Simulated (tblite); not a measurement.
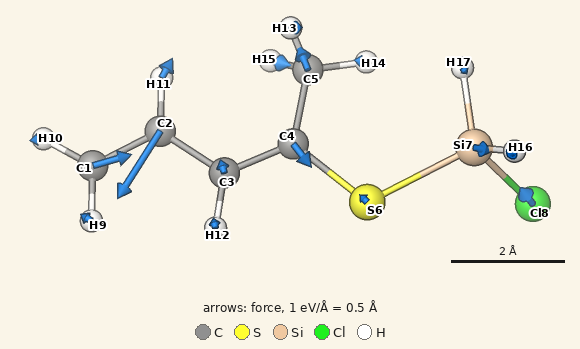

Starting geometry of C5H9ClSSi with the computed forces as blue arrows. The picture is a ball-and-stick view, seen from a free direction.

These are results of tblite 0.8.0, GFN2-xTB geometry optimisation, gas phase, not measurements. 

What follows when this structure is relaxed?

It isn't relaxed: the largest force vector, on C2, is 3.00 eV/Å. The final displacements have little in common with the starting forces (cosine between the two patterns 0.13). The atom that moves furthest after the best rigid fit is Cl8 (1.90 Å). Largest moves by element: Cl 1.90 Å, S 1.49 Å, H 1.16 Å, C 0.71 Å, Si 0.37 Å. Near-neighbour distances that change, for instance: Si7–Cl8 2.100 → 2.014 Å, C5–H15 1.121 → 1.087 Å, C2–H11 1.052 → 1.081 Å, Si7–H16 1.477 → 1.449 Å. Among the angles between lasting bonds that change: C4–S6–Si7 110.8° → 101.6°, C3–C2–H11 126.2° → 117.6°, C5–C4–S6 122.4° → 115.2°. Among other motions, groups turn about S6–Si7 by about 65°, C4–C5 by about 65°, C4–S6 by about 65°. After 171 geometry steps the energy has fallen by 11.5 kcal/mol. Cost: 3 s on 1 thread of Arm Neoverse N1 (shared host).
